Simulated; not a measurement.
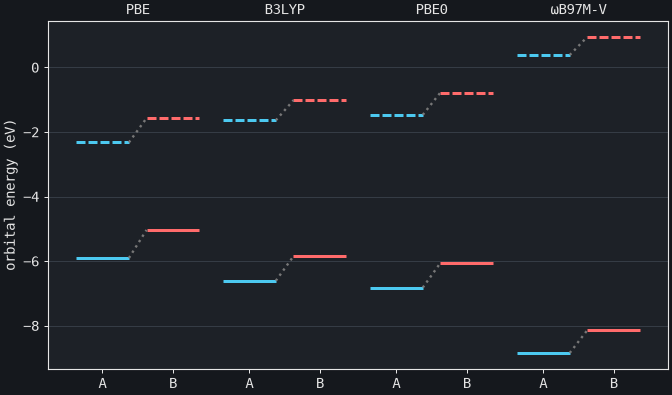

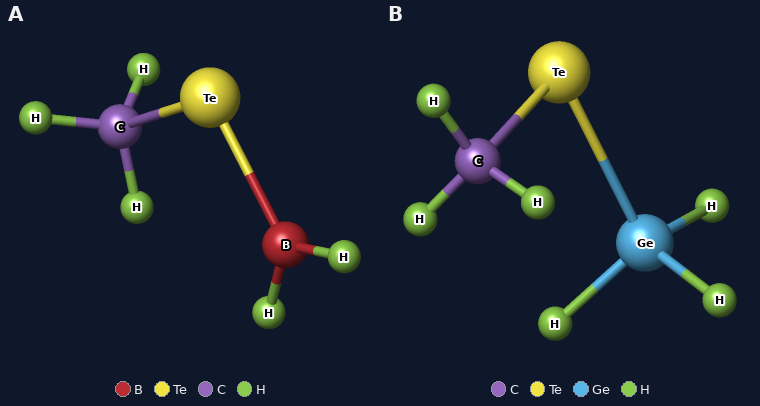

One change: A, CH₅BTe (SMILES B[Te]C), becomes B, CH₆GeTe (SMILES C[Te][GeH3]). BH₂ on Te is replaced by GeH₃. HOMO (solid) and LUMO (dashed) computed in def2-TZVPP at PBE0-D4/def2-TZVP geometries, both minima by their frequencies, gas phase. Empty levels above zero depend strongly on the basis.

What does the change do to HOMO and LUMO?

PBE: the HOMO rises by 0.87 eV, the LUMO rises by 0.75 eV, and the separation goes from 3.58 to 3.46 eV. B3LYP: the HOMO rises by 0.76 eV, the LUMO rises by 0.62 eV, and the separation goes from 4.97 to 4.83 eV. PBE0: the HOMO rises by 0.76 eV, the LUMO rises by 0.69 eV, and the separation goes from 5.35 to 5.28 eV. ωB97M-V: the HOMO rises by 0.71 eV, the LUMO rises by 0.56 eV, and the separation goes from 9.23 to 9.09 eV.

Do the functionals agree on the effect?

They agree on the direction for both levels; the HOMO shift lies between 0.71 and 0.87 eV and the LUMO shift between 0.56 and 0.75 eV, while the separations themselves differ by up to 5.6 eV between functionals.

Known limits of this run: core potentials past krypton; spin-orbit coupling is left out, and with Te it can shift these values.
